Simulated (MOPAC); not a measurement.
Geometry relaxation of C₂H₄AlClO (part 1 of 4)

The run: geometry relaxation of C₂H₄AlClO, SMILES C=C[O][AlH][Cl]. Method and program: PM6, closed shell (MOPAC 23.2.5).

The geometry comes from this level: GFN2-xTB.

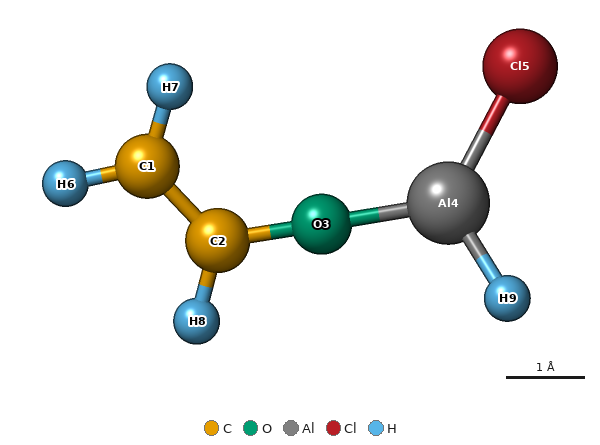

**Figure 1.** The input geometry (ball-and-stick view, seen on its broad side; atoms are numbered from 1 in the order of the input). Sticks mark near contacts. Bond lengths as drawn: Al–Cl 2.02 Å, Al–H 1.51 Å, Al–O 1.65 Å, C–C 1.32 Å, C–H 1.07 to 1.08 Å and C–O 1.35 Å.

### Input file (job.mop)
```
BFGS CYCLES=200 GNORM=0.1 PM6 AUX(PRECISION=6) T=10M THREADS=1
mol.xyz

C    0.000000  1    0.000000  1    0.000000  1     0   0   0
C    1.320330  1    0.000000  1    0.000000  1     1   0   0
O    1.350259  1  123.858657  1    0.000000  1     2   1   0
Al   3.002329  1  123.451508  1    0.910505  1     2   1   3
Cl   2.022975  1  124.989434  1  270.730604  1     4   3   2
H    1.073738  1  120.866277  1  180.300805  1     1   2   3
H    1.076481  1  121.228427  1    0.181798  1     1   2   3
H    1.084673  1  122.357011  1  179.800419  1     2   1   3
H    1.509828  1  112.611080  1   91.100908  1     4   3   2
```

### File mol.xyz
```
9

C     -0.546200     0.873600     1.543470
C     -0.561810    -0.254950     0.858340
O      0.037700    -0.415360    -0.340850
Al     0.811100    -0.603040    -1.788910
Cl     1.176020     0.884480    -3.110480
H     -1.035710     0.946360     2.496360
H     -0.042590     1.747680     1.167740
H     -1.063150    -1.146430     1.219500
H      1.224630    -2.032340    -2.045180
```

Launched with:
```bash
obabel mol.xyz -omopin -xk "BFGS CYCLES=200 GNORM=0.1 PM6 AUX(PRECISION=6) T=10M THREADS=1" -O job.mop
mopac job.mop
```

### Output
```
MOPAC v23.2.5
PM6 CALCULATION RESULTS

 *  PM6        - The PM6 Hamiltonian to be used
 *  BFGS       - USE THE BFGS GEOMETRY OPTIMIZER
 *  THREADS=1  - MULTI-THREADING NOT USED
 *  CYCLES=    - DO A MAXIMUM OF 200 STEPS
 *  GNORM      - EXIT WHEN GRADIENT NORM DROPS BELOW 0.100
 *  AUX        - OUTPUT AUXILIARY INFORMATION
BFGS CYCLES=200 GNORM=0.1 PM6 AUX(PRECISION=6) T=10M THREADS=1
 mol.xyz

  ATOM    CHEMICAL      BOND LENGTH      BOND ANGLE     TWIST ANGLE
 NUMBER    SYMBOL       (ANGSTROMS)      (DEGREES)       (DEGREES)
   (I)                     NA:I           NB:NA:I       NC:NB:NA:I       NA    NB    NC
     1       C          0.00000000  *    0.0000000  *    0.0000000  *     0     0     0
     2       C          1.32033000  *    0.0000000  *    0.0000000  *     1     0     0
     3       O          1.35025900  *  123.8586570  *    0.0000000  *     2     1     0
     4      Al          3.00232900  *  123.4515080  *    0.9105050  *     2     1     3
     5      Cl          2.02297500  *  124.9894340  *  -89.2693960  *     4     3     2
     6       H          1.07373800  *  120.8662770  * -179.6991950  *     1     2     3
     7       H          1.07648100  *  121.2284270  *    0.1817980  *     1     2     3
     8       H          1.08467300  *  122.3570110  *  179.8004190  *     2     1     3
     9       H          1.50982800  *  112.6110800  *   91.1009080  *     4     3     2

          CARTESIAN COORDINATES

    NO.       ATOM           X           Y           Z

     1         C          0.0000      0.0000      0.0000
     2         C          1.3203      0.0000      0.0000
     3         O          2.0726      1.1213      0.0000
     4        Al          2.9753      2.5047      0.0398
     5        Cl          2.3853      4.2962     -0.6914
     6         H         -0.5509     -0.9216      0.0048
     7         H         -0.5581      0.9205     -0.0029
     8         H          1.9008     -0.9162      0.0032
     9         H          4.3251      2.2987      0.6842

           Empirical Formula: C2 H4 O Al Cl  =     9 atoms

      MOLECULAR POINT GROUP   :   C1

      RHF CALCULATION, NO. OF DOUBLY OCCUPIED LEVELS = 14

          Geometry optimization using BFGS
 CYCLE:     1 TIME:   0.008 TIME LEFT: 10.00M  GRAD.:    30.543 HEAT: -52.91876
 CYCLE:     2 TIME:   0.008 TIME LEFT: 10.00M  GRAD.:    29.932 HEAT: -54.16555
 CYCLE:     3 TIME:   0.004 TIME LEFT: 10.00M  GRAD.:    19.469 HEAT: -54.46107
 CYCLE:     4 TIME:   0.008 TIME LEFT: 10.00M  GRAD.:    29.386 HEAT: -54.88300
 CYCLE:     5 TIME:   0.004 TIME LEFT: 10.00M  GRAD.:    39.990 HEAT: -55.36468
 CYCLE:     6 TIME:   0.004 TIME LEFT: 10.00M  GRAD.:    52.885 HEAT: -56.06430
 CYCLE:     7 TIME:   0.031 TIME LEFT: 10.00M  GRAD.:    65.246 HEAT: -57.86416
 CYCLE:     8 TIME:   0.008 TIME LEFT: 10.00M  GRAD.:    64.970 HEAT: -58.03280
 CYCLE:     9 TIME:   0.004 TIME LEFT: 10.00M  GRAD.:    83.250 HEAT: -58.30266
 CYCLE:    10 TIME:   0.008 TIME LEFT: 10.00M  GRAD.:    81.736 HEAT: -58.31789
 CYCLE:    11 TIME:   0.012 TIME LEFT: 10.00M  GRAD.:    65.828 HEAT: -59.42193
 CYCLE:    12 TIME:   0.008 TIME LEFT: 10.00M  GRAD.:    83.905 HEAT: -61.49838
 CYCLE:    13 TIME:   0.012 TIME LEFT: 10.00M  GRAD.:   956.465 HEAT: -62.04524
 CYCLE:    14 TIME:   0.004 TIME LEFT: 10.00M  GRAD.:    80.738 HEAT: -62.44982
 CYCLE:    15 TIME:   0.008 TIME LEFT: 10.00M  GRAD.:    66.699 HEAT: -64.65985
 CYCLE:    16 TIME:   0.008 TIME LEFT: 10.00M  GRAD.:   118.397 HEAT: -68.06947
 CYCLE:    17 TIME:   0.004 TIME LEFT: 10.00M  GRAD.:    36.454 HEAT: -69.89951
 CYCLE:    18 TIME:   0.008 TIME LEFT: 10.00M  GRAD.:    27.813 HEAT: -70.91902
 CYCLE:    19 TIME:   0.004 TIME LEFT: 10.00M  GRAD.:    21.627 HEAT: -71.48355
 CYCLE:    20 TIME:   0.004 TIME LEFT: 10.00M  GRAD.:    18.063 HEAT: -71.69270
 CYCLE:    21 TIME:   0.008 TIME LEFT: 10.00M  GRAD.:    16.427 HEAT: -71.99014
 CYCLE:    22 TIME:   0.004 TIME LEFT: 10.00M  GRAD.:    18.271 HEAT: -72.30010
 CYCLE:    23 TIME:   0.008 TIME LEFT: 10.00M  GRAD.:    16.648 HEAT: -72.67852
 CYCLE:    24 TIME:   0.004 TIME LEFT: 10.00M  GRAD.:    11.348 HEAT: -72.98738
 CYCLE:    25 TIME:   0.004 TIME LEFT: 10.00M  GRAD.:     8.711 HEAT: -73.18443
 CYCLE:    26 TIME:   0.008 TIME LEFT: 10.00M  GRAD.:     6.930 HEAT: -73.22974
 CYCLE:    27 TIME:   0.004 TIME LEFT: 10.00M  GRAD.:     4.902 HEAT: -73.24637
 CYCLE:    28 TIME:   0.004 TIME LEFT: 10.00M  GRAD.:     3.253 HEAT: -73.26073
 CYCLE:    29 TIME:   0.008 TIME LEFT: 10.00M  GRAD.:     6.285 HEAT: -73.28451
 CYCLE:    30 TIME:   0.012 TIME LEFT: 10.00M  GRAD.:    20.661 HEAT: -73.32970
 CYCLE:    31 TIME:   0.004 TIME LEFT: 10.00M  GRAD.:     9.034 HEAT: -73.43748
 CYCLE:    32 TIME:   0.004 TIME LEFT: 10.00M  GRAD.:     9.238 HEAT: -73.46534
 CYCLE:    33 TIME:   0.016 TIME LEFT: 10.00M  GRAD.:    23.721 HEAT: -73.51837
 CYCLE:    34 TIME:   0.004 TIME LEFT: 10.00M  GRAD.:    10.188 HEAT: -73.54869
 CYCLE:    35 TIME:   0.004 TIME LEFT: 10.00M  GRAD.:     5.141 HEAT: -73.60184
 CYCLE:    36 TIME:   0.008 TIME LEFT: 10.00M  GRAD.:     2.418 HEAT: -73.63677
 CYCLE:    37 TIME:   0.004 TIME LEFT: 10.00M  GRAD.:     5.545 HEAT: -73.68205
 CYCLE:    38 TIME:   0.012 TIME LEFT: 10.00M  GRAD.:    27.818 HEAT: -73.75443
 CYCLE:    39 TIME:   0.004 TIME LEFT: 10.00M  GRAD.:    11.964 HEAT: -73.86782
 CYCLE:    40 TIME:   0.008 TIME LEFT:  9.99M  GRAD.:     9.920 HEAT: -74.06058
 CYCLE:    41 TIME:   0.004 TIME LEFT:  9.99M  GRAD.:    16.483 HEAT: -74.11283
 CYCLE:    42 TIME:   0.004 TIME LEFT:  9.99M  GRAD.:    17.995 HEAT: -74.17614
 CYCLE:    43 TIME:   0.004 TIME LEFT:  9.99M  GRAD.:    10.859 HEAT: -74.22907
 CYCLE:    44 TIME:   0.004 TIME LEFT:  9.99M  GRAD.:    11.040 HEAT: -74.24163
 CYCLE:    45 TIME:   0.008 TIME LEFT:  9.99M  GRAD.:     5.603 HEAT: -74.24758
 CYCLE:    46 TIME:   0.004 TIME LEFT:  9.99M  GRAD.:     7.268 HEAT: -74.25048
 CYCLE:    47 TIME:   0.004 TIME LEFT:  9.99M  GRAD.:     7.929 HEAT: -74.25100
 CYCLE:    48 TIME:   0.004 TIME LEFT:  9.99M  GRAD.:     9.078 HEAT: -74.25126
 CYCLE:    49 TIME:   0.012 TIME LEFT:  9.99M  GRAD.:     7.261 HEAT: -74.25126
 CYCLE:    50 TIME:   0.008 TIME LEFT:  9.99M  GRAD.:     7.307 HEAT: -74.25126
 CYCLE:    51 TIME:   0.008 TIME LEFT:  9.99M  GRAD.:     7.267 HEAT: -74.25126
 CYCLE:    52 TIME:   0.008 TIME LEFT:  9.99M  GRAD.:     7.223 HEAT: -74.25127
 CYCLE:    53 TIME:   0.008 TIME LEFT:  9.99M  GRAD.:     7.186 HEAT: -74.25127
 CYCLE:    54 TIME:   0.012 TIME LEFT:  9.99M  GRAD.:     7.164 HEAT: -74.25127
 CYCLE:    55 TIME:   0.008 TIME LEFT:  9.99M  GRAD.:     7.145 HEAT: -74.25127
 CYCLE:    56 TIME:   0.008 TIME LEFT:  9.99M  GRAD.:     7.129 HEAT: -74.25127
 CYCLE:    57 TIME:   0.008 TIME LEFT:  9.99M  GRAD.:     7.116 HEAT: -74.25127
 CYCLE:    58 TIME:   0.008 TIME LEFT:  9.99M  GRAD.:     7.104 HEAT: -74.25127
 CYCLE:    59 TIME:   0.012 TIME LEFT:  9.99M  GRAD.:     7.093 HEAT: -74.25127
 CYCLE:    60 TIME:   0.008 TIME LEFT:  9.99M  GRAD.:     7.083 HEAT: -74.25128
 CYCLE:    61 TIME:   0.008 TIME LEFT:  9.99M  GRAD.:     7.074 HEAT: -74.25128
 CYCLE:    62 TIME:   0.008 TIME LEFT:  9.99M  GRAD.:     7.066 HEAT: -74.25128
 CYCLE:    63 TIME:   0.008 TIME LEFT:  9.99M  GRAD.:     7.058 HEAT: -74.25128
 CYCLE:    64 TIME:   0.008 TIME LEFT:  9.99M  GRAD.:     7.051 HEAT: -74.25128
 CYCLE:    65 TIME:   0.012 TIME LEFT:  9.99M  GRAD.:     7.044 HEAT: -74.25128
 CYCLE:    66 TIME:   0.008 TIME LEFT:  9.99M  GRAD.:     7.038 HEAT: -74.25128
 CYCLE:    67 TIME:   0.008 TIME LEFT:  9.99M  GRAD.:     7.032 HEAT: -74.25128
 CYCLE:    68 TIME:   0.008 TIME LEFT:  9.99M  GRAD.:     7.026 HEAT: -74.25128
 CYCLE:    69 TIME:   0.008 TIME LEFT:  9.99M  GRAD.:     7.021 HEAT: -74.25128
 CYCLE:    70 TIME:   0.012 TIME LEFT:  9.99M  GRAD.:     7.016 HEAT: -74.25128
 CYCLE:    71 TIME:   0.008 TIME LEFT:  9.99M  GRAD.:     7.011 HEAT: -74.25128
 CYCLE:    72 TIME:   0.008 TIME LEFT:  9.99M  GRAD.:     7.006 HEAT: -74.25128
 CYCLE:    73 TIME:   0.008 TIME LEFT:  9.99M  GRAD.:     7.002 HEAT: -74.25128
 CYCLE:    74 TIME:   0.008 TIME LEFT:  9.99M  GRAD.:     6.997 HEAT: -74.25128
 CYCLE:    75 TIME:   0.008 TIME LEFT:  9.99M  GRAD.:     6.993 HEAT: -74.25128
 CYCLE:    76 TIME:   0.012 TIME LEFT:  9.99M  GRAD.:     6.989 HEAT: -74.25128
 CYCLE:    77 TIME:   0.008 TIME LEFT:  9.99M  GRAD.:     6.985 HEAT: -74.25128
 CYCLE:    78 TIME:   0.008 TIME LEFT:  9.99M  GRAD.:     6.982 HEAT: -74.25128
 CYCLE:    79 TIME:   0.008 TIME LEFT:  9.99M  GRAD.:     6.978 HEAT: -74.25128
 CYCLE:    80 TIME:   0.008 TIME LEFT:  9.99M  GRAD.:     6.975 HEAT: -74.25128
 CYCLE:    81 TIME:   0.012 TIME LEFT:  9.99M  GRAD.:     6.971 HEAT: -74.25128
 CYCLE:    82 TIME:   0.008 TIME LEFT:  9.99M  GRAD.:     6.968 HEAT: -74.25128
 CYCLE:    83 TIME:   0.008 TIME LEFT:  9.99M  GRAD.:     6.963 HEAT: -74.25128
 CYCLE:    84 TIME:   0.012 TIME LEFT:  9.99M  GRAD.:     6.964 HEAT: -74.25128
 CYCLE:    85 TIME:   0.004 TIME LEFT:  9.99M  GRAD.:     6.992 HEAT: -74.25128
 CYCLE:    86 TIME:   0.012 TIME LEFT:  9.99M  GRAD.:     6.974 HEAT: -74.25128
 CYCLE:    87 TIME:   0.008 TIME LEFT:  9.99M  GRAD.:     6.971 HEAT: -74.25128
 CYCLE:    88 TIME:   0.008 TIME LEFT:  9.99M  GRAD.:     6.970 HEAT: -74.25128
 CYCLE:    89 TIME:   0.008 TIME LEFT:  9.99M  GRAD.:     6.966 HEAT: -74.25128
 CYCLE:    90 TIME:   0.008 TIME LEFT:  9.99M  GRAD.:     6.965 HEAT: -74.25128
 CYCLE:    91 TIME:   0.012 TIME LEFT:  9.99M  GRAD.:     6.961 HEAT: -74.25128
 CYCLE:    92 TIME:   0.008 TIME LEFT:  9.99M  GRAD.:     6.961 HEAT: -74.25128
 CYCLE:    93 TIME:   0.008 TIME LEFT:  9.99M  GRAD.:     6.964 HEAT: -74.25128
 CYCLE:    94 TIME:   0.012 TIME LEFT:  9.99M  GRAD.:     6.965 HEAT: -74.25128
 CYCLE:    95 TIME:   0.008 TIME LEFT:  9.99M  GRAD.:     6.983 HEAT: -74.25128
 CYCLE:    96 TIME:   0.008 TIME LEFT:  9.99M  GRAD.:     6.986 HEAT: -74.25128
 CYCLE:    97 TIME:   0.008 TIME LEFT:  9.99M  GRAD.:     6.987 HEAT: -74.25128
 CYCLE:    98 TIME:   0.008 TIME LEFT:  9.99M  GRAD.:     6.985 HEAT: -74.25128
 CYCLE:    99 TIME:   0.012 TIME LEFT:  9.99M  GRAD.:     6.984 HEAT: -74.25128

                    NO POINT LOWER IN ENERGY THAN THE STARTING POINT
                    COULD BE FOUND IN THE LINE MINIMIZATION
 CYCLE:   100 TIME:   0.020 TIME LEFT:  9.99M  GRAD.:     6.985 HEAT: -74.25128
 CYCLE:   101 TIME:   0.023 TIME LEFT:  9.99M  GRAD.:     5.328 HEAT: -74.33873
 CYCLE:   102 TIME:   0.012 TIME LEFT:  9.99M  GRAD.:    14.108 HEAT: -74.41322
 CYCLE:   103 TIME:   0.004 TIME LEFT:  9.99M  GRAD.:    14.089 HEAT: -74.41410
 CYCLE:   104 TIME:   0.008 TIME LEFT:  9.99M  GRAD.:    10.411 HEAT: -74.54957
 CYCLE:   105 TIME:   0.012 TIME LEFT:  9.99M  GRAD.:     8.052 HEAT: -74.64161
 CYCLE:   106 TIME:   0.008 TIME LEFT:  9.99M  GRAD.:    13.008 HEAT: -74.70207
 CYCLE:   107 TIME:   0.012 TIME LEFT:  9.99M  GRAD.:    13.901 HEAT: -74.95422
 CYCLE:   108 TIME:   0.012 TIME LEFT:  9.99M  GRAD.:     5.626 HEAT: -75.09844
 CYCLE:   109 TIME:   0.008 TIME LEFT:  9.99M  GRAD.:     2.883 HEAT: -75.12869
 CYCLE:   110 TIME:   0.008 TIME LEFT:  9.98M  GRAD.:     3.649 HEAT: -75.14246
 CYCLE:   111 TIME:   0.008 TIME LEFT:  9.98M  GRAD.:     2.349 HEAT: -75.15287
 CYCLE:   112 TIME:   0.008 TIME LEFT:  9.98M  GRAD.:     2.739 HEAT: -75.16461
 CYCLE:   113 TIME:   0.004 TIME LEFT:  9.98M  GRAD.:     2.913 HEAT: -75.18135
 CYCLE:   114 TIME:   0.008 TIME LEFT:  9.98M  GRAD.:     1.881 HEAT: -75.18979
 CYCLE:   115 TIME:   0.004 TIME LEFT:  9.98M  GRAD.:     1.388 HEAT: -75.19496
 CYCLE:   116 TIME:   0.004 TIME LEFT:  9.98M  GRAD.:     1.344 HEAT: -75.19709
 CYCLE:   117 TIME:   0.012 TIME LEFT:  9.98M  GRAD.:     1.765 HEAT: -75.20118
 CYCLE:   118 TIME:   0.008 TIME LEFT:  9.98M  GRAD.:     1.859 HEAT: -75.21085
 CYCLE:   119 TIME:   0.012 TIME LEFT:  9.98M  GRAD.:     2.182 HEAT: -75.22671
 CYCLE:   120 TIME:   0.008 TIME LEFT:  9.98M  GRAD.:     4.413 HEAT: -75.25025
 CYCLE:   121 TIME:   0.004 TIME LEFT:  9.98M  GRAD.:     3.146 HEAT: -75.25366
 CYCLE:   122 TIME:   0.004 TIME LEFT:  9.98M  GRAD.:     1.123 HEAT: -75.26059
 CYCLE:   123 TIME:   0.008 TIME LEFT:  9.98M  GRAD.:     1.657 HEAT: -75.26201
 CYCLE:   124 TIME:   0.008 TIME LEFT:  9.98M  GRAD.:     2.873 HEAT: -75.26390
 CYCLE:   125 TIME:   0.008 TIME LEFT:  9.98M  GRAD.:     1.095 HEAT: -75.26700
 CYCLE:   126 TIME:   0.008 TIME LEFT:  9.98M  GRAD.:    48.521 HEAT: -75.26869
 CYCLE:   127 TIME:   0.008 TIME LEFT:  9.98M  GRAD.:     0.531 HEAT: -75.26870
 CYCLE:   128 TIME:   0.004 TIME LEFT:  9.98M  GRAD.:     0.767 HEAT: -75.26879
 CYCLE:   129 TIME:   0.004 TIME LEFT:  9.98M  GRAD.:     0.229 HEAT: -75.26898
 CYCLE:   130 TIME:   0.008 TIME LEFT:  9.98M  GRAD.:     0.132 HEAT: -75.26899
 CYCLE:   131 TIME:   0.004 TIME LEFT:  9.98M  GRAD.:     0.133 HEAT: -75.26900
 CYCLE:   132 TIME:   0.004 TIME LEFT:  9.98M  GRAD.:     0.139 HEAT: -75.26901
 CYCLE:   133 TIME:   0.004 TIME LEFT:  9.98M  GRAD.:     0.118 HEAT: -75.26901
 TEST ON GRADIENT SATISFIED
PETERS TEST SATISFIED

 -------------------------------------------------------------------------------
 BFGS CYCLES=200 GNORM=0.1 PM6 AUX(PRECISION=6) T=10M THREADS=1
 mol.xyz

     PETERS TEST WAS SATISFIED IN BFGS OPTIMIZATION
     SCF FIELD WAS ACHIEVED

                              PM6 CALCULATION

          FINAL HEAT OF FORMATION =        -75.26901 KCAL/MOL =    -314.92556 KJ/MOL

          COSMO AREA              =        135.18 SQUARE ANGSTROMS
          COSMO VOLUME            =        125.53 CUBIC ANGSTROMS

          GRADIENT NORM           =          0.09704          =       0.03235 PER ATOM
          IONIZATION POTENTIAL    =          9.773331 EV
          HOMO LUMO ENERGIES (EV) =         -9.773  0.617
          NO. OF FILLED LEVELS    =         14
          MOLECULAR WEIGHT        =        106.4875         POINT GROUP:  Cs

          MOLECULAR DIMENSIONS (Angstroms)

            Atom       Atom       Distance
            H     6   Cl     5     6.15492
            H     9    H     8     3.92985
            H     8    H     7     0.15202

          SCF CALCULATIONS        =        329

          WALL-CLOCK TIME         =      1.062 SECONDS
          COMPUTATION TIME        =      1.046 SECONDS

  ATOM    CHEMICAL      BOND LENGTH      BOND ANGLE     TWIST ANGLE
 NUMBER    SYMBOL       (ANGSTROMS)      (DEGREES)       (DEGREES)
   (I)                     NA:I           NB:NA:I       NC:NB:NA:I       NA    NB    NC
     1       C         -0.01000082  *   -0.0100104  *    0.0100001  *     0     0     0
     2       C          1.33316719  *   -0.5729578  *   -0.5729578  *     1     0     0
     3       O          1.37010680  *  129.5699311  *   -0.5729578  *     2     1     0
     4      Al          2.67942350  *   94.5817370  *    2.1672858  *     2     1     3
     5      Cl          2.07461147  *  107.1321493  * -179.2313846  *     4     3     2
     6       H          1.08149493  *  121.0303405  *  179.6381561  *     1     2     3
     7       H          1.07345556  *  128.5049695  *   -0.2281590  *     1     2     3
     8       H          1.09520343  *  124.8271039  * -179.3604171  *     2     1     3
     9       H          1.54912771  *  128.9181282  *    1.0620131  *     4     3     2

                             CARTESIAN COORDINATES

   1    C       -0.010000819    -0.010010432     0.010000084
   2    C        1.323166374    -0.010010432     0.010000084
   3    O        2.195951173     1.046133185     0.010000084
   4   Al        1.537201934     2.658940134     0.111004716
   5   Cl        3.138126054     3.977382100     0.058416929
   6    H       -0.567502704    -0.936718952     0.004147501
   7    H       -0.678315475     0.830020019     0.013345209
   8    H        1.948639187    -0.908984066    -0.000035420
   9    H        0.056712487     3.099963540     0.226961726

           Empirical Formula: C2 H4 O Al Cl  =     9 atoms

      MOLECULAR POINT GROUP   :   Cs

                  EIGENVALUES
 -30.11403 -26.55445 -26.34195 -21.28127 -17.03264 -16.89815 -15.26886 -14.20751
 -13.19663 -13.03214 -12.34139 -11.51741 -11.16476  -9.77333   0.61655   1.20048
   1.31498   2.77985   3.72870   4.92311   5.23266   5.69663   6.07440   6.58308
  88.68511  89.11754  90.53996  90.58932  91.21240  97.59987  98.61212  99.33224
  99.58602 100.92669

              NET ATOMIC CHARGES AND DIPOLE CONTRIBUTIONS
```
